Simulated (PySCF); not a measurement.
The calculation's input:

```
{"job": {"kind": "nmr", "xc": "PBE0", "basis": "pcSseg-2"}, "charge": 0, "multiplicity": 1}
C      2.705840     0.559628     0.598320
C      1.612366    -0.219386    -0.094184
O      1.843600    -1.184096    -0.796826
N      0.359866     0.256040     0.120814
C     -0.830921    -0.347239    -0.442202
C     -1.627056    -1.082325     0.625321
C     -1.666829     0.701405    -1.156430
H      2.505202     0.660358     1.667623
H      3.650076     0.040329     0.454963
H      2.782890     1.563905     0.174170
H      0.246102     1.037733     0.744444
H     -0.456584    -1.072359    -1.167865
H     -2.505781    -1.563661     0.189946
H     -1.974384    -0.390033     1.398825
H     -1.014534    -1.849768     1.101233
H     -2.010947     1.470538    -0.457027
H     -1.089972     1.188752    -1.944216
H     -2.551581     0.246762    -1.606832
```

Run with:

```sh
OMP_NUM_THREADS=2 python probes_run.py task.json out
```

Geometry: PBE0-D3(BJ)/def2-TZVP.

Theory: PySCF, PBE0/pcSseg-2, SCF density, gas phase, non-relativistic.

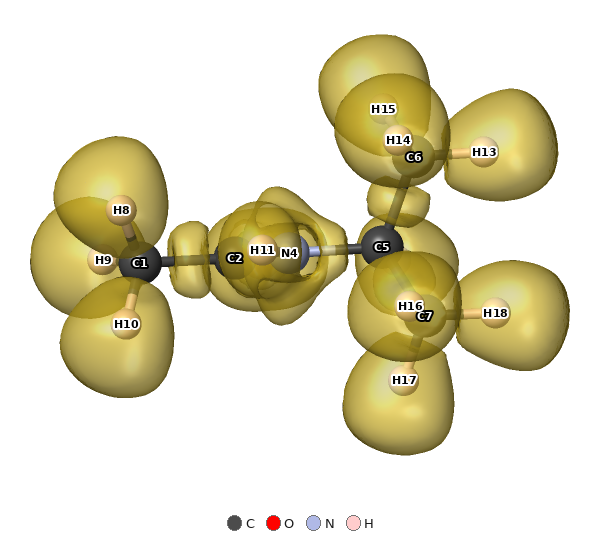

C$_{5}$H$_{11}$NO (SMILES CC(=O)NC(C)C). Isosurface of the electron localisation function at 0.75 (yellow), seen at a tilt. Core shells and regions of very low density are left out.

**What do the ELF domains correspond to?**

The surface consists of three regions between bonded C–C atoms (shared pairs), ten regions around hydrogen nuclei, one region on O in which the atom's valence shell and bonds are merged and one joined region spread over several atoms (H, N), in which their bonds and any lone pairs are merged.

Values along some short contacts:
C–O (1.22 Å): the ELF peaks at about 0.85 between the atoms; a short, multiple covalent bond. C–N (1.36 Å): the ELF peaks at about 0.90 between the atoms: a covalent bond.

Time and hardware: the PBE0/pcSseg-2 NMR shielding run behind this (18 atoms in its input) needed 75 s (wall time) on 2 threads of Intel Xeon Platinum 8259CL, with a peak memory of 2.7 GiB. The host was shared, so the time is rough.
